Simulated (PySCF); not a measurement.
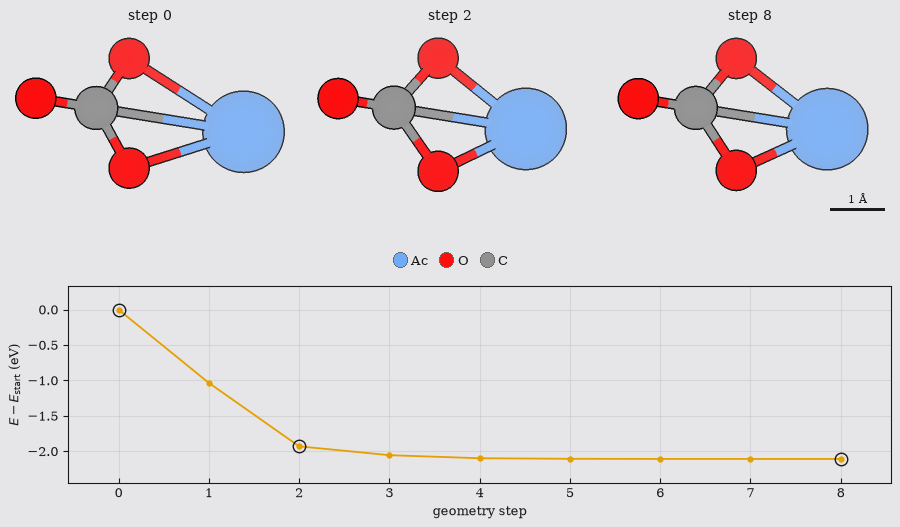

Frames of a relaxation of AcCO3 (charge +1), marked on the history of the run. A ball-and-stick model, seen at a tilt.

Theory: RKS BP86, Ac Stuttgart RSC 1997 with ECP60, O def2-SVP, C def2-SVP; non-relativistic Hamiltonian with scalar-relativistic core potentials; density fitting (PySCF).

Input
```
mol = gto.M(atom='''
Ac     0.00000     0.00000    -0.63066
O      1.10000    -0.00000     1.73624
O     -1.10000     0.00000     1.73624
C      0.00000     0.00000     2.41624
O      0.00000     0.00000     3.66624''',
    basis={'Ac': 'Stuttgart RSC 1997', 'O': 'def2-SVP', 'C': 'def2-SVP'},
    ecp={'Ac': 'Stuttgart RSC 1997'},
    charge=1, spin=0)
mf = dft.RKS(mol, xc='B88,P86')
mf.grids.atom_grid = (50, 194)  # f atoms: at least (60, 302), unpruned
mf = mf.density_fit()  # Ac AutoAux, O def2-universal-JKFIT, C def2-universal-JKFIT
mf.conv_tol = 1e-08; mf.max_cycle = 55
mf.kernel(dm0)
# quasi-Newton relaxation in Cartesian coordinates to a largest gradient under 0.00045 Eh/bohr, steps kept in the point group
```

Run as
```bash
OMP_NUM_THREADS=4 python run.py
```

Q: Describe the path.

A: The atom that moves furthest after the best rigid fit is Ac1 (0.34 Å). Largest moves by element: Ac 0.34 Å, O 0.15 Å, C 0.01 Å. Near-neighbour distances that change, for instance: Ac1–O2 2.610 → 2.191 Å, Ac1–C4 3.047 → 2.717 Å, O2–C4 1.293 → 1.401 Å, C4–O5 1.250 → 1.190 Å. Among the angles between lasting bonds that change: O2–Ac1–O3 49.9° → 61.7°, O2–C4–O3 116.6° → 106.7°, O2–Ac1–C4 24.9° → 30.9°. The energy falls by 2.108 eV in 8 geometry steps. The largest force component goes from 5.3 to 0.0042 eV/Å. From step 0 to 2: Ac1 moves most (0.37 Å), energy −1.930 eV. From step 2 to 8: O and C atoms move most (0.04 Å), energy −0.178 eV.

```
step  E − E(0), eV  largest force component, eV/Å
   0        0.0000                         5.2692
   1       -1.0344                         5.1355
   2       -1.9299                         4.5719
   3       -2.0547                         1.5289
   4       -2.0979                         0.5795
   5       -2.1059                         0.2291
   6       -2.1078                         0.1730
   7       -2.1080                         0.0132
   8       -2.1080                         0.0042
```

Timing: the PySCF run behind this (5 atoms in its input) needed 59 s on 4 threads of Intel Xeon Platinum 8375C (Ice Lake). The host was shared, so the time is rough.
